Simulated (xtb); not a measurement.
**CH₇N₂Si: geometry relaxation (part 1 of 4)**

The run: geometry relaxation of CH₇N₂Si, multiplicity 2. Method and program: GFN2-xTB (xtb 6.7.1).

The geometry comes from this level: PBE0-D4/def2-TZVP.

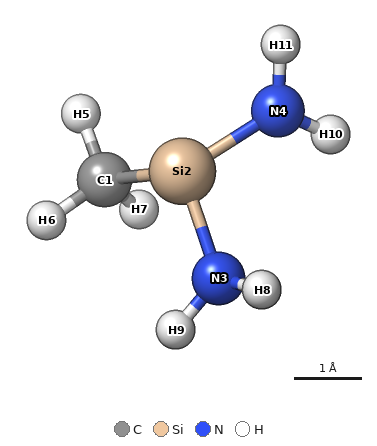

**Figure 1.** The input geometry (ball-and-stick view, seen at a tilt; atoms are numbered from 1 in the order of the input). Bond lengths as drawn: C–H 1.09 to 1.10 Å, C–Si 1.88 Å, H–N 1.00 to 1.01 Å and N–Si 1.72 to 1.73 Å.

Input (struc.tmol):
```
$coord
     -1.342461438934      2.605554380634     -0.505501738337  c
      1.175976567355      0.221286929194      0.277411795095  si
     -0.049321851853     -1.587558917298      2.698528905966  n
      1.936780305129     -1.907489550197     -2.045817502520  n
     -0.758158121200      3.780586084926     -2.097218053110  h
     -1.717194129447      3.852584650275      1.097930878408  h
     -3.099150844386      1.637636659601     -1.016105737211  h
      0.997964366415     -3.007310154729      3.417380723773  h
     -1.089049165622     -0.755134559400      4.060076578758  h
      0.833936138797     -3.403396750451     -2.465336702187  h
      3.234077289685     -1.544095216432     -3.382231817855  h
$end
```

Hardware: 1 thread of Intel Xeon @ 2.70GHz, 189 GiB of memory available, shared host.

Launched with:
```bash
xtb struc.tmol -u 1 --gfn 2 --opt vtight | tee xtb.out
```

Output:
```
* xtb version 6.7.1
   ID    Z sym.   atoms
    1    6 c      1
    2   14 si     2
    3    7 n      3, 4
    4    1 h      5-11

           -------------------------------------------------
          |                Calculation Setup                |
           -------------------------------------------------

          program call               : xtb struc.tmol -u 1 --gfn 2 --opt vtight
          coordinate file            : struc.tmol
          omp threads                :                     1

           -------------------------------------------------
          |                 G F N 2 - x T B                 |
           -------------------------------------------------

      * Hamiltonian:
        H0-scaling (s, p, d)           1.850000    2.230000    2.230000
        zeta-weighting                 0.500000
      * Dispersion:
        s8                             2.700000
        a1                             0.520000
        a2                             5.000000
        s9                             5.000000
      * Repulsion:
        kExp                           1.500000    1.000000
        rExp                           1.000000
      * Coulomb:
        alpha                          2.000000
        third order                    shell-resolved
        anisotropic                    true
        a3                             3.000000
        a5                             4.000000
        cn-shift                       1.200000
        cn-exp                         4.000000
        max-rad                        5.000000

          ...................................................
          :                      SETUP                      :
          :.................................................:
          :  # basis functions                  29          :
          :  # atomic orbitals                  28          :
          :  # shells                           16          :
          :  # electrons                        25          :
          :  max. iterations                   250          :
          :  Hamiltonian                  GFN2-xTB          :
          :  restarted?                      false          :
          :  GBSA solvation                  false          :
          :  PC potential                    false          :
          :  electronic temp.          300.0000000     K    :
          :  accuracy                    1.0000000          :
          :  -> integral cutoff          0.2500000E+02      :
          :  -> integral neglect         0.1000000E-07      :
          :  -> SCF convergence          0.1000000E-05 Eh   :
          :  -> wf. convergence          0.1000000E-03 e    :
          :  Broyden damping             0.4000000          :
          :  net charge                          0          :
          :  unpaired electrons                  1          :
          ...................................................

 iter      E             dE          RMSdq      gap      omega  full diag
   1    -13.3756292 -0.133756E+02  0.401E+00    3.71       0.0  T
   2    -13.4001678 -0.245386E-01  0.295E+00    3.83       1.0  T
   3    -13.4068469 -0.667902E-02  0.141E+00    3.86       1.0  T
   4    -13.4077503 -0.903444E-03  0.465E-01    3.95       1.0  T
   5    -13.4079968 -0.246493E-03  0.195E-01    3.96       1.0  T
   6    -13.4079971 -0.262591E-06  0.881E-02    3.96       1.0  T
   7    -13.4080096 -0.125818E-04  0.323E-02    3.95       1.0  T
   8    -13.4080096 -0.980469E-08  0.142E-02    3.95       2.1  T
   9    -13.4080102 -0.509403E-06  0.882E-03    3.95       3.4  T
  10    -13.4080105 -0.352988E-06  0.194E-03    3.95      15.6  T
  11    -13.4080105 -0.397131E-08  0.561E-04    3.95      53.7  T
  12    -13.4080105  0.162305E-08  0.529E-04    3.95      57.0  T

   *** convergence criteria satisfied after 12 iterations ***

         #    Occupation            Energy/Eh            Energy/eV
      -------------------------------------------------------------
         1        2.0000           -0.6886011             -18.7378
       ...           ...                  ...                  ...
         7        2.0000           -0.4546635             -12.3720
         8        2.0000           -0.4528104             -12.3216
         9        2.0000           -0.4370686             -11.8932
        10        2.0000           -0.4060443             -11.0490
        11        2.0000           -0.3826318             -10.4119
        12        2.0000           -0.3605202              -9.8103
        13        1.0000           -0.2572494              -7.0001 (HOMO)
        14                         -0.1119301              -3.0458 (LUMO)
        15                         -0.0967446              -2.6326
        16                         -0.0468088              -1.2737
        17                          0.0391574               1.0655
        18                          0.0492706               1.3407
       ...                                ...                  ...
        28                          0.7124149              19.3858
      -------------------------------------------------------------
                  HL-Gap            0.1453192 Eh            3.9543 eV
             Fermi-level           -0.2467373 Eh           -6.7141 eV

 SCC (total)                   0 d,  0 h,  0 min,  0.010 sec
 SCC setup                      ...        0 min,  0.000 sec (  1.310%)
 Dispersion                     ...        0 min,  0.000 sec (  0.651%)
 classical contributions        ...        0 min,  0.000 sec (  0.243%)
 integral evaluation            ...        0 min,  0.002 sec ( 22.185%)
 iterations                     ...        0 min,  0.005 sec ( 48.417%)
 molecular gradient             ...        0 min,  0.002 sec ( 25.393%)
 printout                       ...        0 min,  0.000 sec (  1.682%)

         :::::::::::::::::::::::::::::::::::::::::::::::::::::
         ::                     SUMMARY                     ::
         :::::::::::::::::::::::::::::::::::::::::::::::::::::
         :: total energy             -13.234930929883 Eh    ::
         :: gradient norm              0.019008271206 Eh/a0 ::
         :: HOMO-LUMO gap              3.954337932824 eV    ::
         ::.................................................::
         :: SCC energy               -13.408002264893 Eh    ::
         :: -> isotropic ES            0.034628817798 Eh    ::
         :: -> anisotropic ES          0.002938615157 Eh    ::
         :: -> anisotropic XC          0.005618008724 Eh    ::
         :: -> dispersion             -0.005802555605 Eh    ::
         :: repulsion energy           0.173071335010 Eh    ::
         :: add. restraining           0.000000000000 Eh    ::
         :: total charge               0.000000000000 e     ::
         :::::::::::::::::::::::::::::::::::::::::::::::::::::

      -----------------------------------------------------------
     |                   =====================                   |
     |                        A N C O P T                        |
     |                   =====================                   |
     |               Approximate Normal Coordinate               |
     |                Rational Function Optimizer                |
      -----------------------------------------------------------
      -----------------------------------------------------------
     |                   =====================                   |
     |                        A N C O P T                        |
     |                   =====================                   |
     |               Approximate Normal Coordinate               |
     |                Rational Function Optimizer                |
      -----------------------------------------------------------

          ...................................................
          :                      SETUP                      :
          :.................................................:
          :   optimization level         verytight          :
          :   max. optcycles                   220          :
          :   ANC micro-cycles                  20          :
          :   degrees of freedom                27          :
          :.................................................:
          :   RF solver                   davidson          :
          :   write xtbopt.log                true          :
          :   linear?                        false          :
          :   energy convergence         0.1000000E-06 Eh   :
          :   grad. convergence          0.2000000E-03 Eh/α :
          :   maxmium RF displ.          1.0000000          :
          :   Hlow (freq-cutoff)         0.1000000E-01      :
          :   Hmax (freq-cutoff)         5.0000000          :
          :   S6 in model hess.         20.0000000          :
          ...................................................

generating ANC from exact Hessian ...
Using Lindh-Hessian (1995)
 Shifting diagonal of input Hessian by    4.1936169815624509E-003
 Lowest  eigenvalues of input Hessian
    0.000000    0.000000    0.000000    0.000000    0.000000    0.000000
    0.010000    0.012262    0.013796    0.016206    0.017878    0.021934
    0.043216    0.046316    0.072512    0.086310    0.112209    0.122896
 Highest eigenvalues
    1.069538    1.073100    1.388839    1.430814    1.540443    1.682026

........................................................................
.............................. CYCLE    1 ..............................
........................................................................

 iter      E             dE          RMSdq      gap      omega  full diag
   1    -13.4080105 -0.134080E+02  0.524E-05    3.95       0.0  T
   2    -13.4080105 -0.909850E-11  0.333E-05    3.95     905.8  T
   3    -13.4080105 -0.339462E-11  0.191E-05    3.95    1581.9  T
     SCC iter.                  ...        0 min,  0.002 sec
     gradient                   ...        0 min,  0.003 sec
 * total energy  :   -13.2349309 Eh     change       -0.1777536E-08 Eh
   gradient norm :     0.0190065 Eh/α   predicted     0.0000000E+00 (-100.00%)
   displ. norm   :     0.1079655 α      lambda       -0.1029712E-02
   maximum displ.:     0.0749268 α      in ANC's #9, #4, #2, ...

........................................................................
.............................. CYCLE    2 ..............................
........................................................................

 iter      E             dE          RMSdq      gap      omega  full diag
   1    -13.4084484 -0.134084E+02  0.191E-01    3.94       0.0  T
   2    -13.4084566 -0.811709E-05  0.136E-01    3.94       1.0  T
   3    -13.4084543  0.222540E-05  0.386E-02    3.94       1.0  T
   4    -13.4084577 -0.338053E-05  0.205E-02    3.94       1.5  T
   5    -13.4084583 -0.638651E-06  0.131E-02    3.94       2.3  T
   6    -13.4084584 -0.909004E-07  0.350E-03    3.94       8.6  T
   7    -13.4084585 -0.127381E-07  0.194E-03    3.94      15.5  T
   8    -13.4084585 -0.111334E-08  0.619E-04    3.94      48.7  T
   9    -13.4084585 -0.966409E-10  0.140E-04    3.94     215.7  T
     SCC iter.                  ...        0 min,  0.003 sec
     gradient                   ...        0 min,  0.003 sec
 * total energy  :   -13.2355750 Eh     change       -0.6441146E-03 Eh
   gradient norm :     0.0075250 Eh/α   predicted    -0.5208571E-03 ( -19.14%)
   displ. norm   :     0.1089437 α      lambda       -0.3664437E-03
   maximum displ.:     0.0654360 α      in ANC's #5, #2, #9, ...

........................................................................
.............................. CYCLE    3 ..............................
........................................................................

 iter      E             dE          RMSdq      gap      omega  full diag
   1    -13.4074433 -0.134074E+02  0.148E-01    3.93       0.0  T
   2    -13.4074476 -0.432349E-05  0.108E-01    3.93       1.0  T
   3    -13.4074475  0.919979E-07  0.368E-02    3.93       1.0  T
   4    -13.4074483 -0.771202E-06  0.225E-02    3.93       1.3  T
   5    -13.4074490 -0.679127E-06  0.987E-03    3.93       3.1  T
   6    -13.4074491 -0.967484E-07  0.334E-03    3.93       9.0  T
   7    -13.4074491 -0.431584E-08  0.219E-03    3.93      13.7  T
   8    -13.4074491 -0.132738E-08  0.446E-04    3.93      67.6  T
   9    -13.4074491 -0.130058E-09  0.136E-04    3.93     221.4  T
     SCC iter.                  ...        0 min,  0.003 sec
     gradient                   ...        0 min,  0.003 sec
 * total energy  :   -13.2358565 Eh     change       -0.2814429E-03 Eh
   gradient norm :     0.0058686 Eh/α   predicted    -0.1853974E-03 ( -34.13%)
   displ. norm   :     0.1979443 α      lambda       -0.4471203E-03
   maximum displ.:     0.1153747 α      in ANC's #5, #10, #2, ...

........................................................................
.............................. CYCLE    4 ..............................
........................................................................

 iter      E             dE          RMSdq      gap      omega  full diag
   1    -13.4036969 -0.134037E+02  0.286E-01    3.91       0.0  T
   2    -13.4037148 -0.178991E-04  0.204E-01    3.91       1.0  T
   3    -13.4037154 -0.578265E-06  0.637E-02    3.91       1.0  T
   4    -13.4037174 -0.204551E-05  0.383E-02    3.91       1.0  T
   5    -13.4037193 -0.181683E-05  0.164E-02    3.91       1.8  T
   6    -13.4037196 -0.315358E-06  0.575E-03    3.91       5.2  T
   7    -13.4037196 -0.248760E-07  0.414E-03    3.91       7.3  T
   8    -13.4037196 -0.391988E-08  0.132E-03    3.91      22.8  T
   9    -13.4037196 -0.118801E-08  0.261E-04    3.91     115.6  T
  10    -13.4037196 -0.114646E-10  0.412E-05    3.91     731.8  T
     SCC iter.                  ...        0 min,  0.003 sec
     gradient                   ...        0 min,  0.003 sec
 * total energy  :   -13.2360421 Eh     change       -0.1856143E-03 Eh
   gradient norm :     0.0171241 Eh/α   predicted    -0.2323186E-03 (  25.16%)
   displ. norm   :     0.0484135 α      lambda       -0.2493103E-03
   maximum displ.:     0.0281770 α      in ANC's #4, #5, #9, ...

........................................................................
.............................. CYCLE    5 ..............................
........................................................................

 iter      E             dE          RMSdq      gap      omega  full diag
   1    -13.4054570 -0.134055E+02  0.544E-02    3.91       0.0  T
   2    -13.4054580 -0.960084E-06  0.307E-02    3.91       1.0  T
   3    -13.4054580 -0.425214E-07  0.126E-02    3.91       2.4  T
   4    -13.4054581 -0.816309E-07  0.584E-03    3.91       5.2  T
   5    -13.4054581  0.492272E-08  0.372E-03    3.91       8.1  T
   6    -13.4054581 -0.645267E-08  0.119E-03    3.91      25.3  T
   7    -13.4054581 -0.545612E-08  0.557E-04    3.91      54.2  T
   8    -13.4054581 -0.947349E-10  0.187E-04    3.91     161.6  T
     SCC iter.                  ...        0 min,  0.003 sec
     gradient                   ...        0 min,  0.002 sec
 * total energy  :   -13.2362044 Eh     change       -0.1622524E-03 Eh
   gradient norm :     0.0077767 Eh/α   predicted    -0.1249470E-03 ( -22.99%)
   displ. norm   :     0.0997411 α      lambda       -0.1978830E-03
   maximum displ.:     0.0607359 α      in ANC's #4, #10, #2, ...

........................................................................
.............................. CYCLE    6 ..............................
........................................................................

 iter      E             dE          RMSdq      gap      omega  full diag
   1    -13.4054508 -0.134055E+02  0.137E-01    3.91       0.0  T
   2    -13.4054526 -0.184396E-05  0.942E-02    3.91       1.0  T
   3    -13.4054532 -0.565736E-06  0.213E-02    3.91       1.4  T
   4    -13.4054532 -0.690595E-07  0.832E-03    3.91       3.6  T
   5    -13.4054533 -0.301019E-07  0.342E-03    3.91       8.8  T
   6    -13.4054533 -0.212755E-07  0.162E-03    3.91      18.6  T
   7    -13.4054533 -0.373971E-08  0.106E-03    3.91      28.5  T
   8    -13.4054533 -0.535501E-09  0.278E-04    3.91     108.5  T
   9    -13.4054533 -0.167049E-10  0.911E-05    3.91     331.1  T
     SCC iter.                  ...        0 min,  0.003 sec
     gradient                   ...        0 min,  0.003 sec
 * total energy  :   -13.2363426 Eh     change       -0.1382731E-03 Eh
   gradient norm :     0.0042659 Eh/α   predicted    -0.9992406E-04 ( -27.73%)
   displ. norm   :     0.0941520 α      lambda       -0.1142916E-03
   maximum displ.:     0.0490395 α      in ANC's #5, #4, #3, ...

........................................................................
.............................. CYCLE    7 ..............................
........................................................................
```

Timing: the xtb run behind this (11 atoms in its input) took 0.18 s of wall time on one thread of Intel Xeon at 2.7 GHz. The machine was shared with other jobs.
